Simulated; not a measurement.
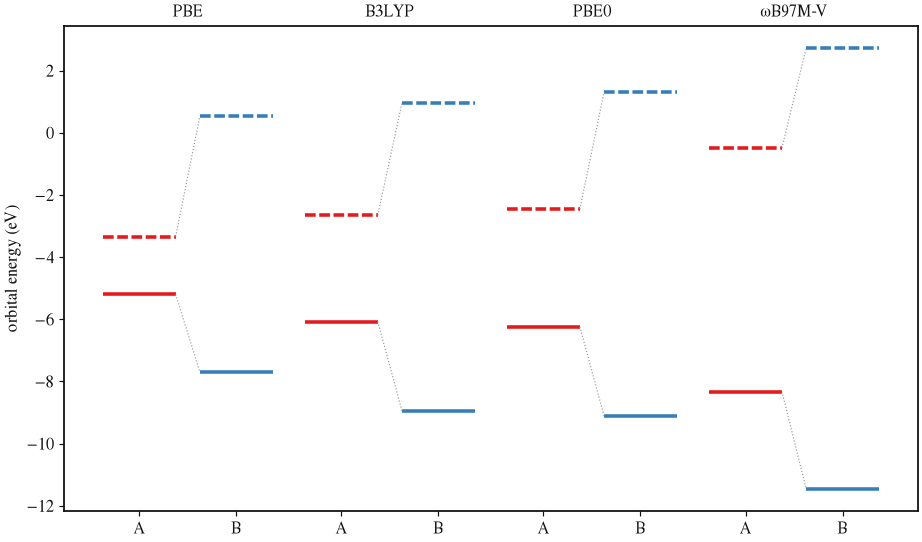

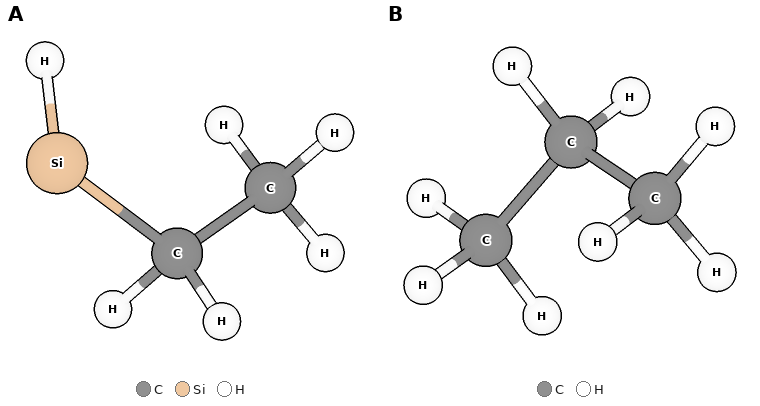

One change: A, C₂H₆Si (SMILES CC[SiH]), becomes B, C₃H₈ (SMILES CCC). SiH on C is replaced by CH₃. HOMO (solid) and LUMO (dashed) computed in def2-TZVPP at PBE0-D4/def2-TZVP geometries, both minima by their frequencies, gas phase. Empty levels above zero depend strongly on the basis.

Question: What does the change do to HOMO and LUMO?

Answer: PBE: the HOMO falls by 2.50 eV, the LUMO rises by 3.87 eV, and the separation goes from 1.86 to 8.22 eV. B3LYP: the HOMO falls by 2.87 eV, the LUMO rises by 3.62 eV, and the separation goes from 3.42 to 9.91 eV. PBE0: the HOMO falls by 2.87 eV, the LUMO rises by 3.78 eV, and the separation goes from 3.78 to 10.42 eV. ωB97M-V: the HOMO falls by 3.13 eV, the LUMO rises by 3.21 eV, and the separation goes from 7.84 to 14.17 eV.

Question: Do the functionals agree on the effect?

Answer: They agree on the direction for both levels; the HOMO shift lies between −3.13 and −2.50 eV and the LUMO shift between 3.21 and 3.87 eV, while the separations themselves differ by up to 6.0 eV between functionals.
